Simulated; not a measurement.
## CsSbSe3 (model cell, started as cubic perovskite with Sb in the octahedra), mode at Γ of 65.7i cm⁻¹, pattern of space group no. 99: energy from the parent against largest atomic shift, fitted and tested on a withheld row

System: CsSbSe3 (model cell, started as cubic perovskite with Sb in the octahedra), mode at Γ of 65.7i cm⁻¹, pattern of space group no. 99, 1 Cs, 1 Sb and 3 Se in the cell. Cell as run: a = 5.382, b = 5.382, c = 5.382 Å, angles 90.0, 90.0, 90.0°, 5 atoms. From the study “CsSbSe3 (model cell, started as cubic perovskite with Sb in the octahedra): a soft mode frozen in”.

Method: DFT PBEsol, scalar-relativistic, plane waves, PAW; PAW set soft_1. Settings shared by all rows: cutoff 420 eV, Methfessel-Paxton occupations, smearing width 0.2 eV. Each path keeps the symmetry of its pattern, so a lower phase may lie along a pattern not tried. Spin-orbit coupling is left out, which can matter for the heavy elements here. The starting cell was built on a prototype and not taken from a measurement, so the phase need not exist.

Results; the value marked ? is withheld:

```
largest atomic shift (Å)  energy from the parent (meV/atom)
                       0                               0.00
                    0.04                              -0.62
                    0.08                                  ?
                    0.14                              -7.05
                    0.22                             -15.62
                    0.32                             -26.43
                    0.45                             -25.24
                     0.6                              22.60
```

**Question.** Fit the rows given and predict the energy from the parent at largest atomic shift = 0.08 Å.

**Law.** Measured from the parent, where it is zero, the energy is expanded in even powers of the amplitude, as for a mode whose two signs are alike. In symbols, E = c2 u² + c4 u⁴ + c6 u⁶, with energy from the parent in meV/atom.

**Fit.** Least squares on 6 rows gives c2 = -396.157, c4 = 1420 and c6 = -403.046.

```
largest atomic shift (Å)  computed      fit  computed − fit
                    0.04     -0.62   -0.630           0.010
                    0.14     -7.05   -7.222           0.172
                    0.22    -15.62  -15.893           0.273
                    0.32    -26.43  -26.109          -0.321
                    0.45    -25.24  -25.340           0.100
                     0.6     22.60   22.611          -0.011
```

The quadratic term is negative, so the parent is unstable along this mode; the fit's minimum lies at u = 0.386 Å, 28.8 meV/atom down.

**Prediction.** At largest atomic shift = 0.08 Å the law predicts -2.477 meV/atom. The computed value is -2.42 meV/atom, 0.057 above the prediction. The row lies between fitted rows, so this is an interpolation. The miss is smaller than the rms residual of the fit, 0.190.

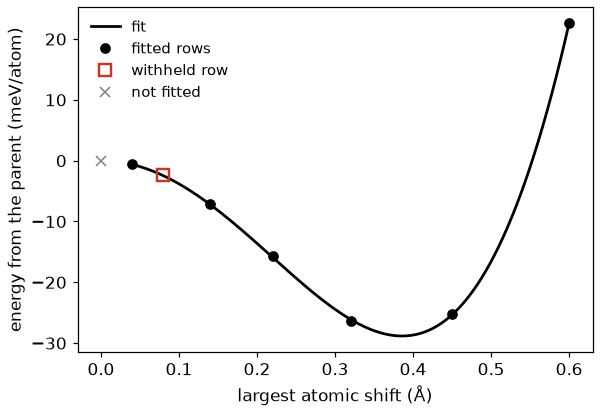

The rows, the fitted law and the withheld row.

Wall times in the study that this comes from, which may hold more runs than are used here (PBEsol, CsSbSe3, cutoff 420 eV), all on 4 threads of Arm Neoverse V2, shared host:

| run | atoms | k-mesh | q-mesh | runs | wall time |
| --- | --- | --- | --- | --- | --- |
| SCF | 5 | 4×4×4 | – | 1 | 1.5 s |
| cell relaxation | 5 | 4×4×4 | – | 1 | 4.3 s |
| cell relaxation | 5 | 8×8×8 | – | 2 | 10 to 11 s each |
| DFPT phonons | 5 | 8×8×8 | – | 1 | 88 s |
| DFPT phonons | 5 | 8×8×8 | 2×2×2 | 1 | 6.7 min |
| SCF | 10 | 8×8×4 | – | 8 | 14 to 21 s each |
| cell relaxation | 10 | 8×8×4 | – | 2 | 37 to 98 s each |
| DFPT phonons | 10 | 8×8×4 | – | 1 | 14 min |
| SCF | 5 | 8×8×8 | – | 8 | 3.2 to 11 s each |

[Logs are printed without paths, hosts, clocks, repeated set-up lines and the standing remarks that a program may print on its own settings, such as how far it seeks lower states.]

[Hosts, paths, dates, database ids (printed as entryN), source tags and the programs' standing remarks are cut or masked in the printed files.]
